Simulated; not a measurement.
**Simulated STM of Cu(110)-(2x1)-S, longbridge site**

Wanted: filled- and empty-state images of Cu(110)-(2x1)-S, longbridge site.

Main program and level: unnamed code; plane-wave DFT, PBE, built-in PAW, in the first sound run; inputs show where later runs differ.

## (1) Set-up

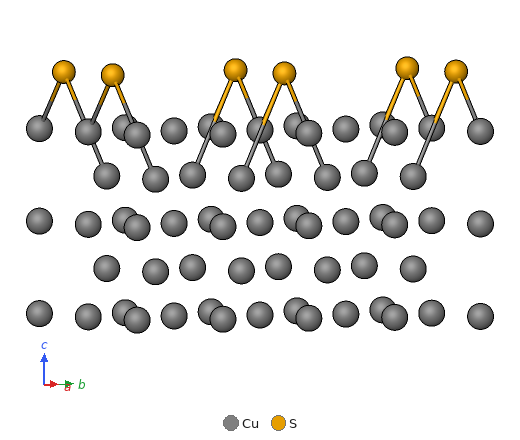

The cell as given, from the side, with the c axis up (copper grey, sulfur orange). 2×2×1 cells are drawn. Some periodic images of atoms are drawn too.

The cell holds 11 atoms: 10 Cu and 1 S. Its edges and angles: a = 3.610 Å, b = 5.105 Å, c = 23.713 Å, α = 90.0°, β = 90.0°, γ = 90.0°. Vacuum lies along c.

## (2) Relaxing the slab

The structure is relaxed first, because levels and dipoles at a surface follow the positions of the outer atoms.

input.yaml

```yaml
crystal:
  lattice:
    - [3.61, 0.0, 0.0]
    - [0.0, 5.1053109602, 0.0]
    - [0.0, 0.0, 23.7126537985]
  atoms:
    - { symbol: Cu, position: [0.0, 0.0, 0.3584584025] }
    - { symbol: Cu, position: [0.0, 0.5, 0.3584584025] }
    - { symbol: Cu, position: [0.5, 0.25, 0.4122831558] }
    - { symbol: Cu, position: [0.5, 0.75, 0.4122831558] }
    - { symbol: Cu, position: [0.0, 0.0, 0.4661079091] }
    - { symbol: Cu, position: [0.0, 0.5, 0.4661079091] }
    - { symbol: Cu, position: [0.5, 0.25, 0.5199326623] }
    - { symbol: Cu, position: [0.5, 0.75, 0.5199326623] }
    - { symbol: Cu, position: [0.0, 0.0, 0.5737574156] }
    - { symbol: Cu, position: [0.0, 0.5, 0.5737574156] }
    - { symbol: S, position: [0.5, 0.0, 0.6415415975] }
kpoints:
  mp_grid: { grid: [8, 6, 1] }
hamiltonian:
  xc: pbe
scf:
  occupations: { method: fermi_dirac, width: 0.1 }
  convergence: { dr2_threshold: 1.0e-08 }
efield:
  axis: 3
  dipole_correction: true
  ramp_position: 0.97
  ramp_width: 0.06
relax:
  f_tol: 0.015
  max_steps: 90
  constraints: [{ sites: [0, 1, 2, 3] }]
output:
  write_potential: true
  write_density: true
  volumetric_format: npy
```

On the command line:

```sh
dft run input.yaml --threads 4 --pin off --max-ram 6144MiB --backend cpu --events-out ev --progress --plain --runs-dir out
```

Numbers of over 12 decimals in the logs are rounded to 6 here.

Log:

```text
Engine: dft, aarch64-unknown-linux-gnu
Pseudopotentials: kind: paw
Pseudopotential: Cu, paw, valence charge 19, recommended cutoff 420 eV (normal), Cu.paw
Pseudopotential: S, paw, valence charge 6, recommended cutoff 420 eV (normal), S.paw
Functional definition: PBE
  parameter kappa = 0.804
  parameter beta = 0.066725
  exchange = pbe_x(kappa = kappa, mu = beta*pi^2/3)
  correlation = pbe_c(beta = beta)
Crystal: 11 atoms, lattice volume = 437.028 Å³
Basis set: ecut = 420 eV, 8559 PW (Γ), exchange–correlation on 50×72×320 points (8 copies of the dense FFT grid, shifted against one another)
Bands: 118, of which v1, the nominal top of the filled ones, is band 98 counted from 1 (97 counted from 0)
Symmetry: 4 space group operations
Space group: Pmm2 (ITA 25), of the structure as read, at distance tolerance 7.6e-5 Å
k-points: 20 of 48
Non-local potential: Cu, projectors of the file, l = 0: 3, l = 1: 2, l = 2: 3, l = 3: 1
Non-local potential: S, projectors of the file, l = 0: 2, l = 1: 2, l = 2: 2
PAW form: soft (Blöchl's): semilocal exchange-correlation on the pseudo side does not see the compensation charge
PAW one-centre angular grid: Cu, 590 points (default); XC on 64 Gauss nodes
PAW one-centre angular grid: S, 110 points (default); XC on 64 Gauss nodes
Initial density: superposition of atomic densities (neutral atoms: chi_scale 0, normalization atom), corrected by the library's trained network
Initial wavefunctions: pseudopotential atomic-orbital guess
Functional: x = pbe(κ = 0.804, μ = 0.219515), c = pbe(β = 0.066725)
SCF iter   1: F=—  HF=-67150.524034 eV  |F-HF|=—  |Δ(HF+E_count)|=         —  Δρ=2.69e-3  dr2=2.02e-1  ethr=1.77e-3  p=-0.163 e·Å  D=-6.73e-2 V/Å  ΔV_dip=1.60 eV  dr2_dipole=6.52e-2  V_vac-E_F(+/−)=5.76/4.16 eV  ⟨swp⟩=8.1  Hψ=10383  notcnv=0  defer=121
efield: sawtooth ramp at fractional position 0.9700 (set: `efield.ramp_position`, or a place that a band, a saddle search or an elastic batch's reference lends), width 0.0600; the density the first Hamiltonian is built on has a dipole p = -0.163 e·Å; the dipole correction subtracts the counter field D = -6.73e-2 V/Å, which shifts the + side's vacuum level by +1.60 eV against the − side's; the planar-averaged density in the ramp window peaks in size at 5.1e-6 e/Å³
preconditioner: auto → LDOS  [metal: Δε(μ)=0.069 eV  Ē_g=7.887 eV  σ=0.100 eV  W_gap=0.17  n_scr=110 (ndim 8)  ℏωp=19.1 eV  f_vac=0.629  D(μ)=5.46/eV (n_scr^D=24)  β→1.0]
SCF iter   2: F=—  HF=-67150.555783 eV  |F-HF|=—  |Δ(HF+E_count)|=   3.17e-2  Δρ=5.78e-3  dr2=9.98e-2  ethr=1.03e-4  p=-0.171 e·Å  D=-7.07e-2 V/Å  ΔV_dip=1.68 eV  dr2_dipole=5.36e-3  V_vac-E_F(+/−)=5.97/4.29 eV  ⟨swp⟩=2.1  Hψ=4018  notcnv=0  defer=184
SCF iter   3: F=—  HF=-67150.539158 eV  |F-HF|=—  |Δ(HF+E_count)|=   1.66e-2  Δρ=1.90e-3  dr2=2.21e-2  ethr=5.09e-5  p=-0.170 e·Å  D=-7.02e-2 V/Å  ΔV_dip=1.67 eV  dr2_dipole=5.03e-3  V_vac-E_F(+/−)=5.96/4.30 eV  ⟨swp⟩=2.0  Hψ=2901  notcnv=0  defer=184
SCF iter   4: F=—  HF=-67150.537603 eV  |F-HF|=—  |Δ(HF+E_count)|=   1.56e-3  Δρ=6.44e-4  dr2=1.85e-3  ethr=1.13e-5  p=-0.168 e·Å  D=-6.95e-2 V/Å  ΔV_dip=1.65 eV  dr2_dipole=3.36e-4  V_vac-E_F(+/−)=5.97/4.32 eV  ⟨swp⟩=2.0  Hψ=3386  notcnv=0  defer=184
SCF iter   5: F=—  HF=-67150.537609 eV  |F-HF|=—  |Δ(HF+E_count)|=   6.69e-6  Δρ=5.52e-4  dr2=9.13e-4  ethr=9.45e-7  p=-0.167 e·Å  D=-6.91e-2 V/Å  ΔV_dip=1.64 eV  dr2_dipole=7.52e-5  V_vac-E_F(+/−)=5.98/4.34 eV  ⟨swp⟩=2.0  Hψ=3940  notcnv=0  defer=184
SCF iter   6: F=—  HF=-67150.537492 eV  |F-HF|=—  |Δ(HF+E_count)|=   1.17e-4  Δρ=9.81e-5  dr2=5.19e-5  ethr=4.66e-7  p=-0.167 e·Å  D=-6.90e-2 V/Å  ΔV_dip=1.64 eV  dr2_dipole=1.01e-6  V_vac-E_F(+/−)=5.98/4.34 eV  ⟨swp⟩=2.0  Hψ=3263  notcnv=0  defer=184
SCF iter   7: F=—  HF=-67150.537501 eV  |F-HF|=—  |Δ(HF+E_count)|=   9.28e-6  Δρ=8.59e-5  dr2=2.72e-5  ethr=2.65e-8  p=-0.166 e·Å  D=-6.87e-2 V/Å  ΔV_dip=1.63 eV  dr2_dipole=4.42e-6  V_vac-E_F(+/−)=5.98/4.35 eV  ⟨swp⟩=3.5  Hψ=4524  notcnv=0  defer=184
SCF iter   8: F=—  HF=-67150.537505 eV  |F-HF|=—  |Δ(HF+E_count)|=   3.34e-6  Δρ=3.03e-5  dr2=4.61e-6  ethr=1.39e-8  p=-0.166 e·Å  D=-6.86e-2 V/Å  ΔV_dip=1.63 eV  dr2_dipole=1.51e-7  V_vac-E_F(+/−)=5.98/4.35 eV  ⟨swp⟩=2.0  Hψ=3198  notcnv=0  defer=184
SCF iter   9: F=—  HF=-67150.537299 eV  |F-HF|=—  |Δ(HF+E_count)|=   2.06e-4  Δρ=1.91e-5  dr2=1.24e-6  ethr=2.35e-9  p=-0.165 e·Å  D=-6.84e-2 V/Å  ΔV_dip=1.62 eV  dr2_dipole=1.02e-8  V_vac-E_F(+/−)=5.98/4.35 eV  ⟨swp⟩=2.0  Hψ=3305  notcnv=0  defer=178
SCF iter  10: F=—  HF=-67150.537300 eV  |F-HF|=—  |Δ(HF+E_count)|=   8.28e-7  Δρ=1.02e-5  dr2=4.02e-7  ethr=6.31e-10  p=-0.165 e·Å  D=-6.84e-2 V/Å  ΔV_dip=1.62 eV  dr2_dipole=3.10e-9  V_vac-E_F(+/−)=5.98/4.35 eV  ⟨swp⟩=2.0  Hψ=3202  notcnv=0  defer=178
SCF iter  11: F=—  HF=-67150.537301 eV  |F-HF|=—  |Δ(HF+E_count)|=   1.01e-6  Δρ=4.64e-6  dr2=8.55e-8  ethr=2.05e-10  p=-0.165 e·Å  D=-6.84e-2 V/Å  ΔV_dip=1.62 eV  dr2_dipole=2.71e-9  V_vac-E_F(+/−)=5.98/4.36 eV  ⟨swp⟩=2.0  Hψ=3323  notcnv=0  defer=178
SCF iter  12: F=—  HF=-67150.537301 eV  |F-HF|=—  |Δ(HF+E_count)|=   1.26e-7  Δρ=2.11e-6  dr2=2.29e-8  ethr=4.36e-11  p=-0.165 e·Å  D=-6.84e-2 V/Å  ΔV_dip=1.62 eV  dr2_dipole=1.67e-14  V_vac-E_F(+/−)=5.98/4.36 eV  ⟨swp⟩=2.0  Hψ=3313  notcnv=0  defer=178
SCF iter  13: F=-67150.537301 eV  HF=-67150.537301 eV  |F-HF|=5.68e-8  |Δ(HF+E_count)|=   1.21e-7  Δρ=7.93e-7  dr2=3.36e-9  ethr=5.10e-12  p=-0.165 e·Å  D=-6.84e-2 V/Å  ΔV_dip=1.62 eV  dr2_dipole=2.66e-11  V_vac-E_F(+/−)=5.98/4.36 eV  ⟨swp⟩=9.1  Hψ=15317  notcnv=0
SCF 1 converged in 13 iterations: F = -67150.537301 eV  dr2 = 3.36e-9
  greatest PAW one-centre occupation: 1.000 electrons in one spin orbital (limit 2), on the Cu atom at site 9 (counted from 0), in its partial waves of l = 0
relax step   1: F+E_penalty+E_count = -67150.53730101 eV  Δ(F+E_penalty+E_count) = +0.000e0 eV  max|allowed force component| = 2.049e0 eV/Å  Δτ_max = 0.0000 Å  (13 SCF iters, accepted)
Initial density: handed on by an earlier stage of this run
Initial wavefunctions: those handed on with the density
iter 1 solved again at ethr=1.07e-4 eV; its pass at ethr=3.10e-3 eV (dr2=2.11e-1 eV) is discarded
SCF iter   1: F=—  HF=-67150.916286 eV  |F-HF|=—  |Δ(HF+E_count)|=         —  Δρ=3.98e-3  dr2=2.05e-1  ethr=1.07e-4  p=-0.165 e·Å  D=-6.84e-2 V/Å  ΔV_dip=1.62 eV  dr2_dipole=6.41e-2  V_vac-E_F(+/−)=5.92/4.30 eV  ⟨swp⟩=2.0  Hψ=8651  notcnv=0  defer=190
[...]
SCF 3 converged in 13 iterations: F = -67151.099661 eV  dr2 = 2.34e-9
relax step   3: F+E_penalty+E_count = -67151.09966081 eV  Δ(F+E_penalty+E_count) = -2.020e-1 eV  max|allowed force component| = 3.633e-1 eV/Å  Δτ_max = 0.1949 Å  (13 SCF iters, accepted)
[...]
relax step   4: F+E_penalty+E_count = -67151.11714065 eV  Δ(F+E_penalty+E_count) = -1.748e-2 eV  max|allowed force component| = 1.020e-1 eV/Å  Δτ_max = 0.0927 Å  (12 SCF iters, accepted)
[...]
relax step   5: F+E_penalty+E_count = -67151.11923488 eV  Δ(F+E_penalty+E_count) = -2.094e-3 eV  max|allowed force component| = 4.458e-2 eV/Å  Δτ_max = 0.0235 Å  (10 SCF iters, accepted)
SCF iter   1: F=—  HF=-67151.120159 eV  |F-HF|=—  |Δ(HF+E_count)|=         —  Δρ=6.01e-4  dr2=8.08e-4  ethr=3.65e-6  p=-0.088 e·Å  D=-3.62e-2 V/Å  ΔV_dip=0.86 eV  dr2_dipole=6.04e-6  V_vac-E_F(+/−)=5.11/4.25 eV  ⟨swp⟩=3.3  Hψ=5957  notcnv=0  defer=178
efield: sawtooth ramp at fractional position 0.9700 (set: `efield.ramp_position`, or a place that a band, a saddle search or an elastic batch's reference lends), width 0.0600; the density the first Hamiltonian is built on has a dipole p = -0.088 e·Å; the dipole correction subtracts the counter field D = -3.62e-2 V/Å, which shifts the + side's vacuum level by +0.86 eV against the − side's; the planar-averaged density in the ramp window peaks in size at 3.8e-6 e/Å³
preconditioner: auto → LDOS  [metal: Δε(μ)=0.027 eV  Ē_g=8.010 eV  σ=0.100 eV  W_gap=0.07  n_scr=110 (ndim 8)  ℏωp=19.1 eV  f_vac=0.642  D(μ)=3.94/eV (n_scr^D=14)  β→1.0]
SCF iter   2: F=—  HF=-67151.119817 eV  |F-HF|=—  |Δ(HF+E_count)|=   3.42e-4  Δρ=2.12e-4  dr2=2.74e-4  ethr=4.12e-7  p=-0.088 e·Å  D=-3.65e-2 V/Å  ΔV_dip=0.87 eV  dr2_dipole=3.61e-5  V_vac-E_F(+/−)=5.11/4.24 eV  ⟨swp⟩=2.5  Hψ=4615  notcnv=0  defer=178
SCF iter   3: F=—  HF=-67151.119790 eV  |F-HF|=—  |Δ(HF+E_count)|=   2.74e-5  Δρ=1.81e-4  dr2=8.65e-5  ethr=1.40e-7  p=-0.088 e·Å  D=-3.63e-2 V/Å  ΔV_dip=0.86 eV  dr2_dipole=6.75e-7  V_vac-E_F(+/−)=5.10/4.24 eV  ⟨swp⟩=2.3  Hψ=3980  notcnv=0  defer=178
SCF iter   4: F=—  HF=-67151.119795 eV  |F-HF|=—  |Δ(HF+E_count)|=   5.65e-6  Δρ=8.11e-5  dr2=1.72e-5  ethr=4.41e-8  p=-0.088 e·Å  D=-3.64e-2 V/Å  ΔV_dip=0.86 eV  dr2_dipole=7.66e-8  V_vac-E_F(+/−)=5.11/4.24 eV  ⟨swp⟩=2.2  Hψ=3985  notcnv=0  defer=178
SCF iter   5: F=—  HF=-67151.119799 eV  |F-HF|=—  |Δ(HF+E_count)|=   3.55e-6  Δρ=2.59e-5  dr2=1.99e-6  ethr=8.80e-9  p=-0.088 e·Å  D=-3.64e-2 V/Å  ΔV_dip=0.86 eV  dr2_dipole=5.45e-10  V_vac-E_F(+/−)=5.11/4.24 eV  ⟨swp⟩=3.1  Hψ=3982  notcnv=0  defer=178
SCF iter   6: F=—  HF=-67151.119623 eV  |F-HF|=—  |Δ(HF+E_count)|=   1.76e-4  Δρ=1.02e-5  dr2=4.29e-7  ethr=1.02e-9  p=-0.088 e·Å  D=-3.64e-2 V/Å  ΔV_dip=0.86 eV  dr2_dipole=1.56e-9  V_vac-E_F(+/−)=5.11/4.24 eV  ⟨swp⟩=2.0  Hψ=3811  notcnv=0  defer=178
SCF iter   7: F=—  HF=-67151.119624 eV  |F-HF|=—  |Δ(HF+E_count)|=   7.36e-7  Δρ=8.84e-6  dr2=2.70e-7  ethr=2.19e-10  p=-0.088 e·Å  D=-3.64e-2 V/Å  ΔV_dip=0.86 eV  dr2_dipole=8.31e-9  V_vac-E_F(+/−)=5.11/4.24 eV  ⟨swp⟩=2.0  Hψ=3360  notcnv=0  defer=178
SCF iter   8: F=—  HF=-67151.119624 eV  |F-HF|=—  |Δ(HF+E_count)|=   2.00e-7  Δρ=2.89e-6  dr2=3.36e-8  ethr=1.38e-10  p=-0.088 e·Å  D=-3.64e-2 V/Å  ΔV_dip=0.86 eV  dr2_dipole=1.86e-9  V_vac-E_F(+/−)=5.11/4.24 eV  ⟨swp⟩=2.2  Hψ=3110  notcnv=0  defer=178
SCF iter   9: F=-67151.119624 eV  HF=-67151.119624 eV  |F-HF|=9.24e-8  |Δ(HF+E_count)|=   1.83e-7  Δρ=7.55e-7  dr2=1.35e-9  ethr=5.10e-12  p=-0.088 e·Å  D=-3.64e-2 V/Å  ΔV_dip=0.86 eV  dr2_dipole=1.76e-13  V_vac-E_F(+/−)=5.11/4.24 eV  ⟨swp⟩=9.4  Hψ=15951  notcnv=0
SCF 6 converged in 9 iterations: F = -67151.119624 eV  dr2 = 1.35e-9
relax step   6: F+E_penalty+E_count = -67151.11962399 eV  Δ(F+E_penalty+E_count) = -3.891e-4 eV  max|allowed force component| = 3.307e-3 eV/Å  Δτ_max = 0.0110 Å  (9 SCF iters, accepted)
NSCF: frozen V_eff on 20 k-points
the band table was solved once a step of the walk had ended and its energy, with any forces and stress, was formed, with the checks that follow a solve (13102 applications of the Hamiltonian). They found nothing against the state; the energy, forces and stress were not computed again (output.eigenvalues in the input reference)
WARN: The output density's exchange-correlation potential varies sharply where the density is thin. Do not read a vacuum level from v_tot or v_xc, or from such a field of the output density. On a cell that repeats whose density bears no net charge and no dipole along the vacuum's axis use v_es (v_loc + v_h of the components); under efield.dipole_correction with no amplitude use v_es + v_field, which holds any externa [...]
SCF converged after 9 iterations
Free energy (F): -67151.119624 eV
Harris-Foulkes:  -67151.119624 eV  (|F-HF|=9.24e-8)
Internal energy: -67150.988453 eV  (E = F + TS)
E sigma→0 (E₀):  -67151.054038 eV
Entropy (-TS):   -0.131171 eV (-11.925 meV/atom)
Fermi energy:    1.643434 eV
Dipole field:    D = -0.036367 V/Å  (p = -0.087832 e·Å, saw-weighted, corrected)
Work function:   Φ+ = 5.1057 eV   Φ− = 4.2433 eV
Levels:          The Fermi level and band energies are counted from a zero that moves with the ramp; work functions are not
--- Per-component energies (eV) ---
  E_band       = -6471.919961
  E_kinetic    = 3103.233963
  E_local      = -430826.976808  (includes V_loc(G=0)·N_el)
  E_nonlocal   = 3947.532292
  E_hartree    = 211549.694841
  E_xc         = -985.664584
  E_vxc        = -1233.462559  (∫ρ·V_xc dr)
  E_paw        = -17247.110056  (= ΣΔE_a)
  E_vpaw       = -4556.707381  (= ΣTr[D̂ρ^β])
  E_aug_tail   = 0.002788  (compensation charges beyond the density's cutoff)
  E_efield     = 0.001597  (sawtooth field / dipole correction)
  E_vefield    = -4.930977  (∫n·V_field dr)
  E_ewald      = 163308.297516
  E_smearing   = -0.131171  (= −TS)
  E_closure    = 0.000000  (closes the sum)
  Σ components = -67151.119624   (vs F -67151.119624, Δ=0.00e0)
--- Forces (eV/Å), atoms counted from 1 ---
  atom   1  Cu     0.00000000     0.00000000     0.29099748
  atom   2  Cu     0.00000000     0.00000000     0.37299682
  atom   3  Cu     0.00000000     0.02110416    -0.33407576
  atom   4  Cu     0.00000000    -0.02110416    -0.33407576
  atom   5  Cu     0.00000000     0.00000000    -0.00157705
  atom   6  Cu     0.00000000     0.00000000     0.00285987
  atom   7  Cu     0.00000000     0.00276350     0.00330694
  atom   8  Cu     0.00000000    -0.00276350     0.00330694
  atom   9  Cu     0.00000000     0.00000000    -0.00260458
  atom  10  Cu     0.00000000     0.00000000    -0.00003919
  atom  11  S      0.00000000     0.00000000    -0.00112227
  max |Σ_I F_I| component: 2.66e-5 eV/Å
--- Band table (eV; the first three rows and the last of 20) ---
  k-point 0: bands = [... 94 lower, 0.4791, 1.3496, 1.3721, 1.6343, 1.9109, 2.3312, 2.8914, 3.3308, ... 16 higher]
  k-point 1: bands = [... 94 lower, 0.5146, 0.5951, 1.2053, 1.4488, 1.9701, 2.8364, 3.4832, 3.8249, ... 16 higher]
  k-point 2: bands = [... 94 lower, 0.2253, 0.4016, 0.8055, 1.6001, 2.0022, 3.0156, 3.9020, 5.3515, ... 16 higher]
  k-point 19: bands = [... 94 lower, 0.3972, 0.7028, 0.8907, 1.0615, 1.3743, 1.8713, 2.3982, 3.0181, ... 16 higher]
--- Relaxed structure (6 steps of the walk, 6 accepted, 0 SCFs on fresh bases) ---
  F+E_penalty+E_count = -67151.11962399 eV   max|allowed force component| = 3.307e-3 eV/Å
  atoms:
    - { symbol: Cu, position: [0.0, 0.0, 0.358458] }
    - { symbol: Cu, position: [0.0, 0.5, 0.358458] }
    - { symbol: Cu, position: [0.5, 0.25, 0.412283] }
    - { symbol: Cu, position: [0.5, 0.750000, 0.412283] }
    - { symbol: Cu, position: [0.0, 0.0, 0.464928] }
    - { symbol: Cu, position: [0.0, 0.5, 0.466980] }
    - { symbol: Cu, position: [0.5, 0.251051, 0.521120] }
    - { symbol: Cu, position: [0.5, 0.748949, 0.521120] }
    - { symbol: Cu, position: [0.0, 0.0, 0.572122] }
    - { symbol: Cu, position: [0.0, 0.5, 0.573185] }
    - { symbol: S, position: [0.5, 0.0, 0.620062] }
```

Elapsed: 6 min, on 4 threads of Arm Neoverse N1, shared host; peak memory 1.7 GiB; 24 min of CPU time.

Step by step:

| step | energy less that of the first step (eV) | largest force component (eV/Å) |
| --- | --- | --- |
| 1 | 0.0000 | 2.0487 |
| 2 | -0.3603 | 1.4104 |
| 3 | -0.5624 | 0.3633 |
| 4 | -0.5798 | 0.1020 |
| 5 | -0.5819 | 0.0446 |
| 6 | -0.5823 | 0.0033 |

The run keeps the 4 symmetry operations that it works with, so distortions that break them were not tested.

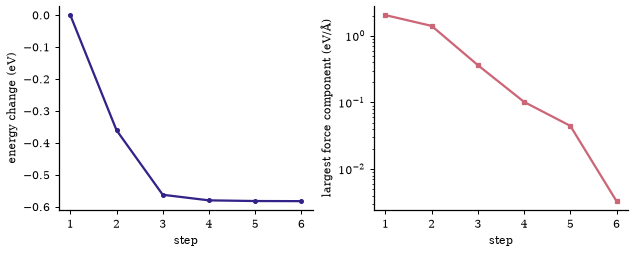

Energy and largest force along the relaxation.

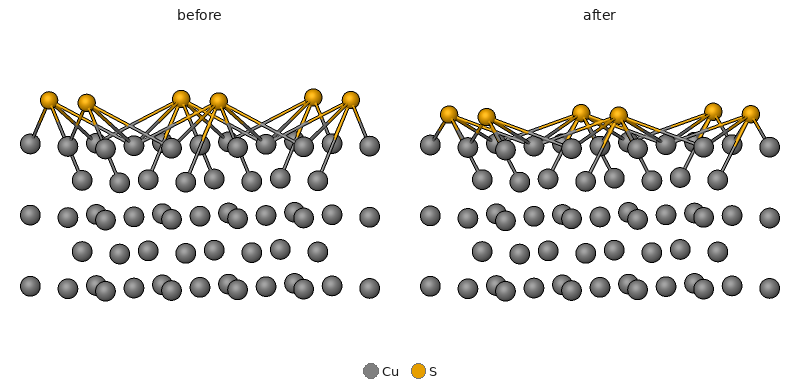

The structure before and after the relaxation, drawn at the same scale.

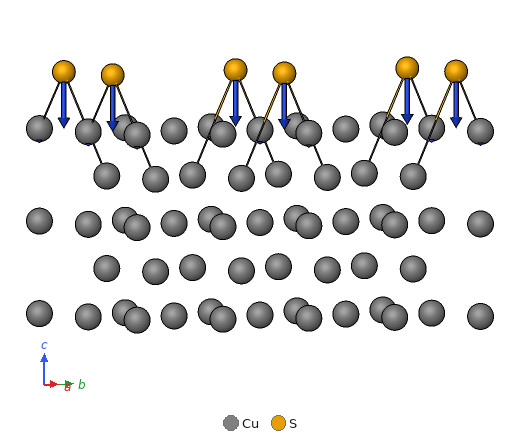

Displacements in the relaxation, exaggerated; the longest in the cell stands for 0.51 Å. 2×2×1 cells are drawn. Some periodic images of atoms are drawn too.

The atoms that moved most (Å):

| atom | dx | dy | dz | length |
| --- | --- | --- | --- | --- |
| S11 | 0.000 | 0.000 | -0.509 | 0.509 |
| Cu9 | 0.000 | 0.000 | -0.039 | 0.039 |
| Cu8 | 0.000 | -0.005 | 0.028 | 0.029 |
| Cu7 | 0.000 | 0.005 | 0.028 | 0.029 |
| Cu5 | 0.000 | 0.000 | -0.028 | 0.028 |
| Cu6 | 0.000 | 0.000 | 0.021 | 0.021 |
| Cu10 | 0.000 | 0.000 | -0.014 | 0.014 |

The relaxed structure:

```cif
data_structure
_symmetry_space_group_name_H-M 'P 1'
_symmetry_Int_Tables_number 1
_cell_length_a 3.6100
_cell_length_b 5.1053
_cell_length_c 23.7127
_cell_angle_alpha 90.000
_cell_angle_beta 90.000
_cell_angle_gamma 90.000
_cell_volume 437.03
loop_
_atom_site_label
_atom_site_type_symbol
_atom_site_fract_x
_atom_site_fract_y
_atom_site_fract_z
_atom_site_occupancy
Cu1 Cu 0.00000 0.00000 0.35846 1
Cu2 Cu 0.00000 0.50000 0.35846 1
Cu3 Cu 0.50000 0.25000 0.41228 1
Cu4 Cu 0.50000 0.75000 0.41228 1
Cu5 Cu 0.00000 0.00000 0.46493 1
Cu6 Cu 0.00000 0.50000 0.46698 1
Cu7 Cu 0.50000 0.25105 0.52112 1
Cu8 Cu 0.50000 0.74895 0.52112 1
Cu9 Cu 0.00000 0.00000 0.57212 1
Cu10 Cu 0.00000 0.50000 0.57319 1
S11 S 0.50000 0.00000 0.62006 1
```

This step gave:

```yaml
energy_at_zero_smearing: -67151.0540 eV
work_function_upper_face: 5.106 eV
work_function_lower_face: 4.243 eV
dipole_along_the_normal: -0.08783 e·Å
step_between_the_vacuum_levels: 0.8623 eV
```

The relaxation took 6 steps and lowered the energy by 0.58 eV; the largest force on the free atoms ends at 0.0033 eV/Å.

The work function of the upper face is 5.11 eV.

[end of part 1 of 3]

[Logs are printed without paths, hosts, clocks, repeated set-up lines and the standing remarks that a program may print on its own settings, such as how far it seeks lower states.]

[Hosts, paths, dates, database ids (printed as entryN), source tags and the programs' standing remarks are cut or masked in the printed files.]
